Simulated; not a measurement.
# GaN: single-point calculation

GaN (R-3m, 2 atoms in the cell), computed with DFT PBE, scalar-relativistic, plane waves, PAW, spin-polarised.

The structure was made by a generator, so it may or may not be a known phase. Figures and captions count atoms from 1; the log counts them from 0 in places.

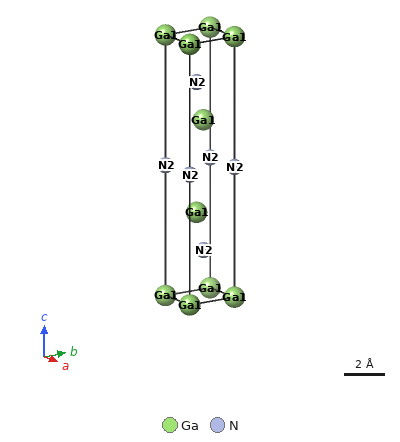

The structure (ball-and-stick view of the cell 3 times as large as that of the calculation, set on its symmetry axes, seen slightly off an axis; atoms are numbered from 1 in the order of the input).

Summary

| quantity | value |
| --- | --- |
| outcome | converged |
| space group (tolerance 0.01 Å) | R-3m (166) |
| electrons treated | 18 |
| free energy | −4162.3979 eV |
| Fermi energy | 2.619 eV |
| gap on the k-point mesh | none (metallic) |
| net moment of the cell | 1.98 μB |
| integrated absolute moment | 2.06 μB |
| pressure | −8.51 GPa |
| largest force (length of the vector) | under 0.001 eV/Å |
| hardware | 1 thread of Arm Neoverse V2, 24 GiB of memory available, shared host |
| wall time | 3.6 s |
| peak memory | 0.33 GiB |

The input
```yaml
crystal:
  lattice:
    - [1.75696399, 1.01438363, 4.40837517]
    - [-1.75696399, 1.01438363, 4.40837517]
    - [0.0, -2.02876726, 4.40837517]
  atoms:
    - { symbol: Ga, position: [0.0, 0.0, 0.0] }
    - { symbol: "N", position: [0.5, 0.5, 0.5], spin: 1.0 }
basis:
  ecutwfc: 420
kpoints:
  mp_grid: { grid: [6, 6, 6] }
hamiltonian:
  xc: pbe
scf:
  occupations: { method: gaussian, width: 0.1 }
  lower_state_search: "off"
output:
  forces: true
  stress: true
  eigenvalues: true
  populations: true
magnetization:
  spin_polarized: true
```

Launched with:
```bash
dft run input.yaml --threads 1 --pin off --max-ram 2048MiB --backend cpu --events-out ev --progress --plain --runs-dir out
```

Log
```
Engine: dft, aarch64-unknown-linux-gnu
Pseudopotentials: kind: paw
Pseudopotential: Ga, paw, valence charge 13, recommended cutoff 420 eV (normal), Ga.paw
Pseudopotential: N, paw, valence charge 5, recommended cutoff 420 eV (normal), N.paw
Functional definition: PBE
  parameter kappa = 0.804
  parameter beta = 0.06672455060314922
  exchange = pbe_x(kappa = kappa, mu = beta*pi^2/3)
  correlation = pbe_c(beta = beta)
Crystal: 2 atoms, lattice volume = 47.141 Å³
Basis set: ecut = 420 eV, 909 PW (Γ), exchange–correlation on 72×72×72 points (8 copies of the dense FFT grid, shifted against one another)
Bands: 14, of which v1, the nominal top of the filled ones, is band 9 counted from 1 (8 counted from 0)
Symmetry: 12 space group operations
Space group: R-3m (ITA 166), of the structure as read, at distance tolerance 3.6e-5 Å
Magnetic group: BNS 166.97 (UNI 1327), of the structure as read, at distance tolerance 3.6e-5 Å
k-points: 32 of 216
Non-local potential: Ga, projectors of the file, l = 0: 2, l = 1: 2, l = 2: 3, l = 3: 1
Non-local potential: N, projectors of the file, l = 0: 2, l = 1: 2, l = 2: 1
PAW form: soft (Blöchl's): semilocal exchange-correlation on the pseudo side does not see the compensation charge
PAW one-centre angular grid: Ga, 590 points (default); XC on 64 Gauss nodes
PAW one-centre angular grid: N, 110 points (default); XC on 64 Gauss nodes
Starting moments: Σ|m| = 1 μB on 1 of 2 sites
Initial wavefunctions: pseudopotential atomic-orbital guess
Functional: x = pbe(κ = 0.804, μ = 0.2195149727645171), c = pbe(β = 0.06672455060314922)
SCF iter   1: F=—  HF=-4162.315628 eV  |F-HF|=—  |Δ(HF+E_count)|=         —  Δρ=3.63e-2 (↑1.65e-2 ↓3.63e-2)  dr2=1.08e0  dr2_m=1.21e-1  M=1.397 μB ∫|m|=1.419 μB  β_m=1.00  ethr=3.10e-3  ⟨swp⟩=5.3  Hψ=4251  notcnv=0
preconditioner: auto → Kerker (q_TF=auto, 2.324 Å⁻¹)  [metal: Δε(μ)=0.027 eV  Ē_g=15.640 eV  σ=0.100 eV  W_gap=0.15  n_scr=14 (ndim 8)  ℏωp=22.9 eV  f_vac=0.000  D(μ)=2.38/eV (n_scr^D=22)]
spin=Collinear: Kerker preconditioning applied to the charge; magnetization (m = ρ↑ − ρ↓) channel mixes plain (no charge-response kernel on spin).
SCF iter   2: F=—  HF=-4162.286725 eV  |F-HF|=—  |Δ(HF+E_count)|=   2.89e-2  Δρ=2.03e-2 (↑1.40e-2 ↓2.03e-2)  dr2=1.12e-1  dr2_m=9.75e-2  M=1.750 μB ∫|m|=1.779 μB  β_m=1.00  ethr=3.10e-3  ⟨swp⟩=2.5  Hψ=1817  notcnv=0  defer=31
SCF iter   3: F=—  HF=-4162.330303 eV  |F-HF|=—  |Δ(HF+E_count)|=   4.36e-2  Δρ=8.72e-3 (↑8.12e-3 ↓8.72e-3)  dr2=5.10e-2  dr2_m=1.63e-2  M=1.865 μB ∫|m|=1.910 μB  β_m=1.00  ethr=6.22e-4  ⟨swp⟩=2.0  Hψ=1382  notcnv=0  defer=35
SCF iter   4: F=—  HF=-4162.342923 eV  |F-HF|=—  |Δ(HF+E_count)|=   1.26e-2  Δρ=3.68e-3 (↑3.68e-3 ↓2.37e-3)  dr2=8.39e-3  dr2_m=2.58e-3  M=1.895 μB ∫|m|=1.954 μB  β_m=1.00  ethr=2.83e-4  ⟨swp⟩=2.9  Hψ=1877  notcnv=0  defer=34
SCF iter   5: F=—  HF=-4162.365605 eV  |F-HF|=—  |Δ(HF+E_count)|=   2.27e-2  Δρ=2.03e-3 (↑2.03e-3 ↓1.59e-3)  dr2=4.57e-3  dr2_m=7.58e-4  M=1.910 μB ∫|m|=1.978 μB  β_m=0.30  ethr=4.66e-5  ⟨swp⟩=2.3  Hψ=1336  notcnv=0  defer=34
Mixer restart at iter 5: flushing history
spin-set hold released at iteration 5 (site moments contracting): the magnetisation degrees of freedom join the quasi-Newton model from the next iteration; the mixer history was flushed
SCF iter   6: F=—  HF=-4162.380547 eV  |F-HF|=—  |Δ(HF+E_count)|=   1.49e-2  Δρ=1.94e-3 (↑1.94e-3 ↓1.49e-3)  dr2=3.55e-3  dr2_m=7.93e-4  M=1.917 μB ∫|m|=1.987 μB  β_m=0.65  ethr=2.54e-5  ⟨swp⟩=1.3  Hψ=900  notcnv=0  defer=34
SCF iter   7: F=—  HF=-4162.396733 eV  |F-HF|=—  |Δ(HF+E_count)|=   1.62e-2  Δρ=1.24e-3 (↑1.09e-3 ↓1.24e-3)  dr2=9.34e-4  dr2_m=5.26e-4  M=1.946 μB ∫|m|=2.026 μB  β_m=0.82  ethr=1.97e-5  ⟨swp⟩=2.1  Hψ=1271  notcnv=0  defer=34
SCF iter   8: F=—  HF=-4162.397649 eV  |F-HF|=—  |Δ(HF+E_count)|=   9.16e-4  Δρ=1.01e-3 (↑1.01e-3 ↓4.40e-4)  dr2=3.25e-4  dr2_m=1.88e-4  M=1.966 μB ∫|m|=2.050 μB  β_m=0.82  ethr=5.19e-6  ⟨swp⟩=2.6  Hψ=1349  notcnv=0  defer=34
SCF iter   9: F=—  HF=-4162.397894 eV  |F-HF|=—  |Δ(HF+E_count)|=   2.45e-4  Δρ=3.29e-4 (↑1.59e-4 ↓3.29e-4)  dr2=4.63e-5  dr2_m=1.40e-5  M=1.977 μB ∫|m|=2.065 μB  β_m=0.89  ethr=1.81e-6  ⟨swp⟩=2.0  Hψ=1447  notcnv=0  defer=34
SCF iter  10: F=—  HF=-4162.397922 eV  |F-HF|=—  |Δ(HF+E_count)|=   2.80e-5  Δρ=1.59e-4 (↑7.81e-5 ↓1.59e-4)  dr2=1.44e-5  dr2_m=3.76e-6  M=1.979 μB ∫|m|=2.067 μB  β_m=0.95  ethr=2.57e-7  ⟨swp⟩=2.0  Hψ=1443  notcnv=0  defer=34
SCF iter  11: F=—  HF=-4162.397931 eV  |F-HF|=—  |Δ(HF+E_count)|=   8.48e-6  Δρ=1.14e-4 (↑1.14e-4 ↓7.54e-5)  dr2=6.72e-6  dr2_m=2.15e-6  M=1.980 μB ∫|m|=2.068 μB  β_m=0.86  ethr=8.03e-8  ⟨swp⟩=2.0  Hψ=1435  notcnv=0  defer=34
SCF iter  12: F=—  HF=-4162.397931 eV  |F-HF|=—  |Δ(HF+E_count)|=   7.52e-7  Δρ=3.97e-5 (↑3.97e-5 ↓2.60e-5)  dr2=8.41e-7  dr2_m=3.66e-7  M=1.980 μB ∫|m|=2.069 μB  β_m=0.93  ethr=3.73e-8  ⟨swp⟩=2.0  Hψ=1434  notcnv=0  defer=34
SCF iter  13: F=—  HF=-4162.397932 eV  |F-HF|=—  |Δ(HF+E_count)|=   9.68e-7  Δρ=1.12e-5 (↑1.12e-5 ↓5.05e-6)  dr2=1.04e-7  dr2_m=1.91e-8  M=1.981 μB ∫|m|=2.070 μB  β_m=0.96  ethr=4.67e-9  ⟨swp⟩=3.0  Hψ=1445  notcnv=0  defer=34
SCF iter  14: F=-4162.397933 eV  HF=-4162.397933 eV  |F-HF|=3.88e-9  |Δ(HF+E_count)|=   8.23e-8  Δρ=2.27e-6 (↑2.27e-6 ↓1.92e-6)  dr2=2.88e-9  dr2_m=1.50e-9  M=1.981 μB ∫|m|=2.070 μB  ethr=5.56e-10  ⟨swp⟩=6.0  Hψ=3234  notcnv=0
SCF 1 converged in 14 iterations: F = -4162.397933 eV  dr2 = 2.88e-9
  greatest PAW one-centre occupation: 0.996 electrons in one spin orbital (limit 2), on the Ga atom at site 0 (counted from 0), in its partial waves of l = 2
```

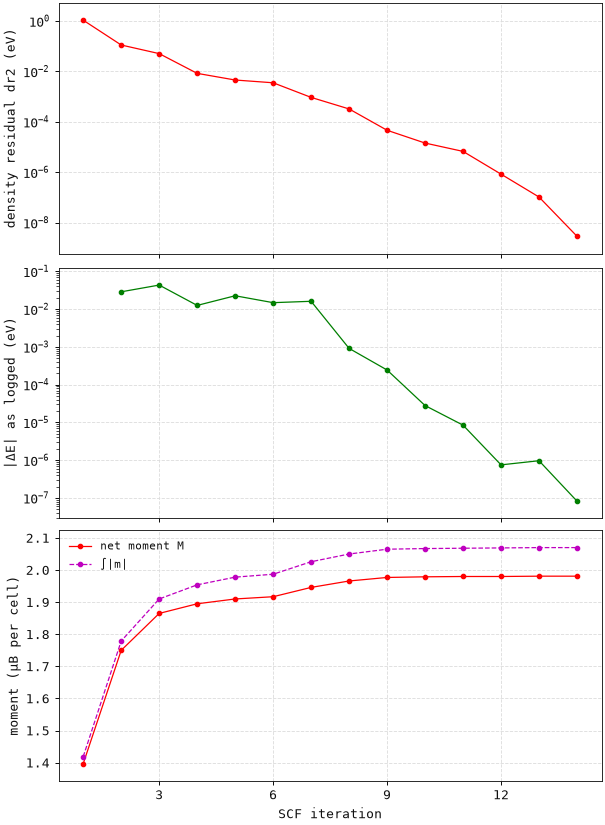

Convergence of the self-consistent field: density residual dr2, size of the energy change and magnetic moment against the SCF iteration. The residual falls at every step. The net moment goes from 1.4 to 2.0 μB per cell.

```
SCF converged after 14 iterations
Magnetization: 1.9809 μB (9.9904 up, 8.0096 down)
Absolute magnetization: 2.0556 μB (∫|ρ↑−ρ↓|, with the PAW one-centre terms)
Spin contamination: 0.0633 ħ² per cell (⟨S²⟩ above its minimum at these occupations)
Per-site moments (μB) at R_I (Å): [(0.03559738150829047, 1.235734582424854), (1.8836472146687415, 1.235734582424854)]
Free energy (F): -4162.397933 eV
Harris-Foulkes:  -4162.397933 eV  (|F-HF|=3.88e-9)
Internal energy: -4162.393381 eV  (E = F + TS)
E sigma→0 (E₀):  -4162.395657 eV
Entropy (-TS):   -0.004551 eV (-2.276 meV/atom)
Fermi energy:    2.619345 eV
--- Per-component energies (eV) ---
  E_band       = -134.243063
  E_kinetic    = 229.925706
  E_local      = -2387.983192  (includes V_loc(G=0)·N_el)
  E_nonlocal   = 468.776036
  E_hartree    = 1051.223602
  E_xc         = -124.110317
  E_vxc        = -126.799892  (∫ρ·V_xc dr)
  E_paw        = -2109.843755  (= ΣΔE_a)
  E_vpaw       = -420.608640  (= ΣTr[D̂ρ^β])
  E_aug_tail   = -0.000049  (compensation charges beyond the density's cutoff)
  E_ewald      = -1290.381412
  E_smearing   = -0.004551  (= −TS)
  E_closure    = -0.000000  (closes the sum)
  Σ components = -4162.397933   (vs F -4162.397933, Δ=0.00e0)
--- Forces (eV/Å), atoms counted from 1 ---
  atom   1  Ga     0.00000000     0.00000000    -0.00000000
  atom   2  N      0.00000000     0.00000000     0.00000000
  max |Σ_I F_I| component: 3.94e-30 eV/Å
--- Stress (GPa, compression-positive) ---
       -5.568100      -0.000000       0.000000
       -0.000000      -5.568100       0.000000
        0.000000       0.000000     -14.384570
  P = ⅓ Tr σ = -8.5069 GPa (-85.069 kbar)
--- Band table (eV; the first three rows and the last of 64) ---
  k-point 0 ↑: bands = ["-11.8316", "-11.8316", "-11.8094", "-11.7663", "-11.7663", "-10.8233", "-2.5727", "0.2136", "1.5404", "1.5404", "7.9169", "10.4947", "10.4947", "10.8994"]
  k-point 1 ↑: bands = ["-11.8350", "-11.8185", "-11.7977", "-11.7739", "-11.7683", "-10.7143", "-2.4202", "0.4612", "1.3415", "1.4694", "7.5816", "8.1280", "9.6378", "11.6756"]
  k-point 2 ↑: bands = ["-11.8441", "-11.7920", "-11.7891", "-11.7728", "-11.7722", "-10.4848", "-2.0590", "0.6939", "1.3334", "1.5276", "4.8335", "7.1944", "8.5110", "12.2903"]
  k-point 31 ↓: bands = ["-11.8121", "-11.8121", "-11.7838", "-11.7485", "-11.7485", "-7.9253", "-3.6691", "4.7264", "4.7264", "4.7674", "5.5420", "10.1157", "10.1157", "14.3650"]
--- Löwdin populations: 2 sites ---
  site symbol       q [e]    m [muB]
     0     Ga     12.6835    -0.0516
     1      N      5.2915     2.0333
  spilling = 0.001387 (of n_electrons = 18.000000)
```

File populations.tsv
```
# site	symbol	l	j	q_up	q_dn
# orbitals = lowdin
# n_electrons = 18.000000
# spilling = 0.001387
0	Ga	0_4S	-	0.889043	0.801254
0	Ga	1_4P	-	0.427797	0.567720
0	Ga	2_3D	-	4.999138	4.998570
1	N	0_2S	-	0.946968	0.925911
1	N	1_2P	-	2.715426	0.703214
```

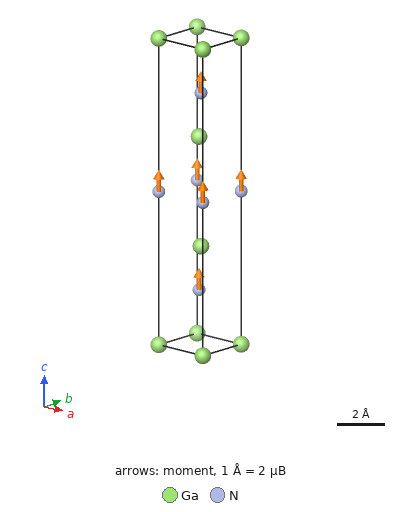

Magnetic moments of the sites as orange arrows (ball-and-stick view of the cell 3 times as large as that of the calculation, set on its symmetry axes, seen slightly off an axis); small moments hardly show. The run is collinear, so the axis drawn is arbitrary. Site moments: N2 (1.88 μB). They are counted near the atoms and needn't add up to the moment of the cell. Atoms are counted from 1 in the order of the input.

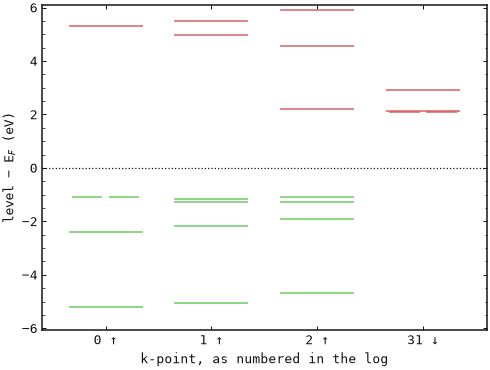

Kohn–Sham levels near the Fermi level (dotted) at the few k-points that the log prints; levels within 0.02 eV of each other stand side by side. The system is metallic on the full mesh.
